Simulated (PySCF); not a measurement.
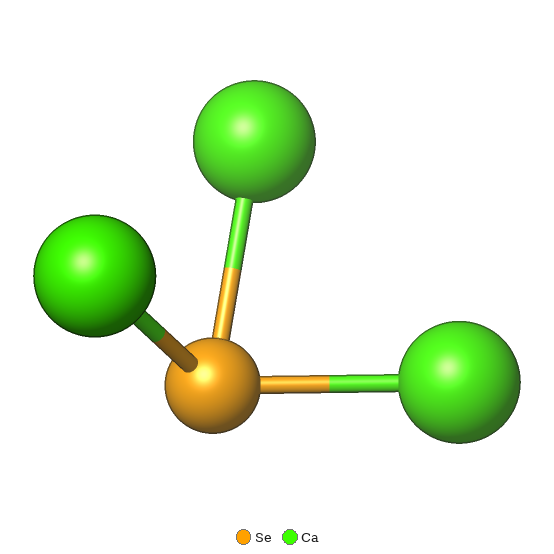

Ball-and-stick drawing of a structure.

State: charge +1, doublet.

What does the picture show?

The species is Ca3Se(+). This geometry has Cs symmetry. It is an open-shell species. Coordination: 1 Se trigonal pyramidal.

The parts below concern this one geometry. Atoms keep their numbers from picture to picture. The computed structure is the end point of a PBE0/def2-SVP optimisation.

### Geometry

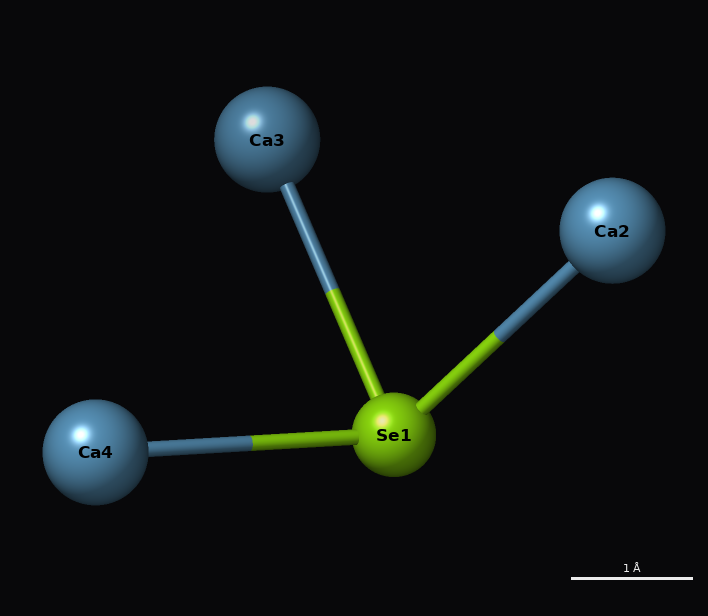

List the bonds and their lengths.

```csv
bond,length (Å)
Se1–Ca2,2.716
Se1–Ca3,2.796
Se1–Ca4,2.716
```

### Spin distribution

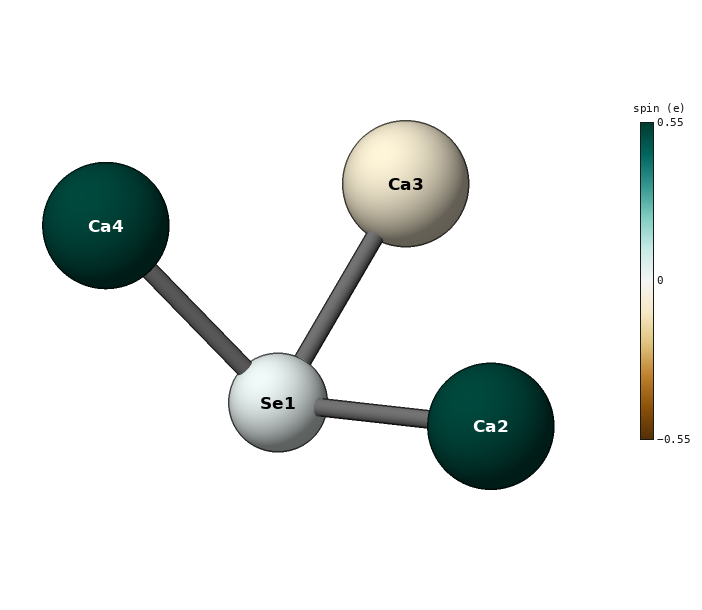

Atoms are coloured by their Mulliken spin populations. Properties computed with UKS-based PBE0, Se def2-SVP, Ca def2-SVP; non-relativistic; density fitting (PySCF 2.14.0).

List the Mulliken spin populations.

```json
{"atom": "Se1", "value (e)": "0.03"}
{"atom": "Ca2", "value (e)": "0.52"}
{"atom": "Ca3", "value (e)": "−0.08"}
{"atom": "Ca4", "value (e)": "0.52"}
```

The run warned: a mode under 25 cm-1 is near the numerical noise.

### Vibrations

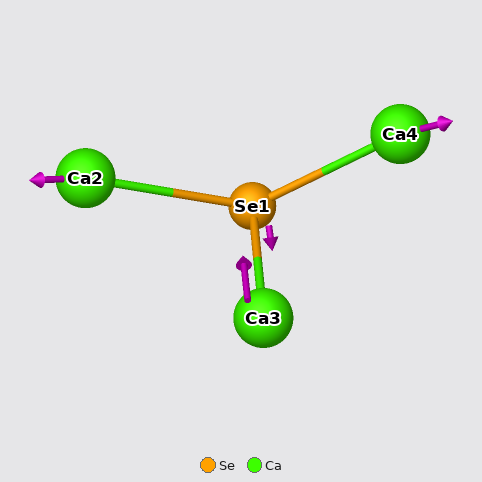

The arrows show one normal mode. Harmonic vibrations computed with UKS-based PBE0, Se def2-SVP, Ca def2-SVP; non-relativistic; density fitting (PySCF 2.14.0) at a stationary point of the same level.

> What kind of motion is it?

Mostly out-of-phase stretching of 3 Ca–Se bonds.

> Estimate its harmonic wavenumber.

171 cm⁻¹, symmetry a' in Cs, infrared intensity 0.6 km/mol; it is mode 4 of 6 counted from the lowest.

The run warned: a mode under 25 cm-1 is near the numerical noise.

### Charges

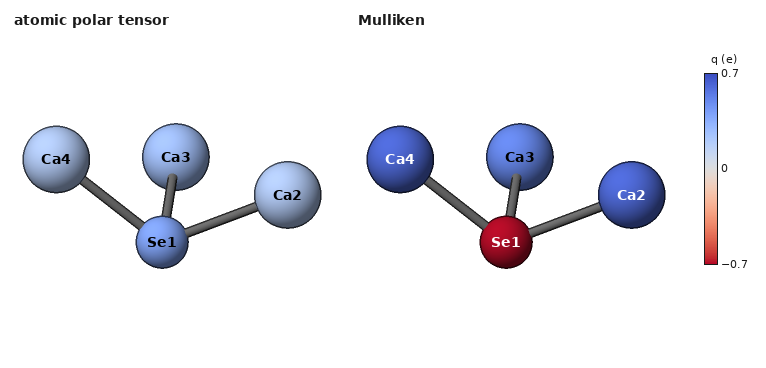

Atomic charges of one calculation by 2 schemes, on one colour scale. Level of theory: PBE0/def2-SVP (PySCF 2.14.0). The run warned: a mode under 25 cm-1 is near the numerical noise.

> Which scheme gives the most polar picture (largest mean size of the charges)?

The Mulliken charges are the largest in size here.

List the charges (e), one line for each set of equivalent atoms.

| atom | atomic polar tensor | Mulliken |
| --- | --- | --- |
| Se1 | 0.38 | −0.69 |
| Ca2, Ca4 | 0.18 | 0.60 |
| Ca3 | 0.25 | 0.49 |

Mulliken values depend strongly on the basis set. Its softest mode lies under 30 cm⁻¹, so another, bent or twisted shape can't be ruled out.

Run time: the PySCF run behind this (4 atoms in its input) took 1.9 min of wall time on 4 threads of Intel Xeon at 2.6 GHz (Ice Lake). The host was shared with other jobs, which can slow a run.
